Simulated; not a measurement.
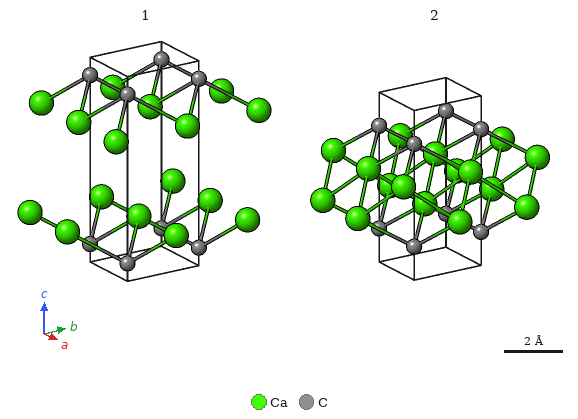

Two geometries of a crystal of CaC (a generated structure, set up in P-3m1) (coarse preliminary run), drawn at one scale. One is the start of a relaxation, the other its converged end. The picture is a ball-and-stick view of the cell of the calculation, seen slightly off an axis.

Theory: DFT PBE, scalar-relativistic, plane waves, PAW. Settings: plane-wave cutoff 420 eV; k-point mesh 6 × 6 × 4; occupations gaussian; smearing width 0.1 eV; collinear spin; cell and atoms relaxed; force threshold 0.04 eV/Å; at most 70 steps.

### Which one is relaxed?

Structure 1 is the relaxed one. The energy falls by 9.882 eV per cell of the calculation in 16 accepted moves (18 points after the start). The largest force component goes from 3.6 to 0.015 eV/Å. The pressure goes from 8.96 to 0.02 GPa. At 2 points the geometry stayed and the basis and grid were re-selected for the new cell (energy shift of 95.9 meV per cell of the calculation at most each time). The largest moves relative to the cell, 0.90 Å, are those of Ca atoms. By element the largest moves are Ca 0.90 Å, C 0.80 Å. Cell: a = b 3.612 → 3.853 Å (+6.7 %), c 6.019 → 7.264 Å (+20.7 %). Volume +37.3 %. Near-neighbour distances that change, for instance: Ca–Ca 2.501 → 4.122 Å, C–C 2.377 → 1.272 Å, C–Ca 4.081 → 3.371 Å, C–Ca 2.373 → 2.557 Å. New near contacts form: C–C (2.38 → 1.27 Å). Near contacts open: Ca–Ca (2.50 → 4.12 Å). The space group stays P-3m1 (No. 164). The program noted that the starting moments weren't kept.

Time and hardware: the PBE cell relaxation behind this (4 atoms in its input) needed 1.7 min of wall time on one thread of Intel Xeon Platinum 8259CL (Skylake/Cascade Lake), with a peak memory of 0.44 GiB. Command: `dft run input.yaml --threads 1 --pin off --max-ram 2048MiB --backend cpu --events-out ev --progress --plain --runs-dir out`. The host was shared with other jobs. The program was a development build.
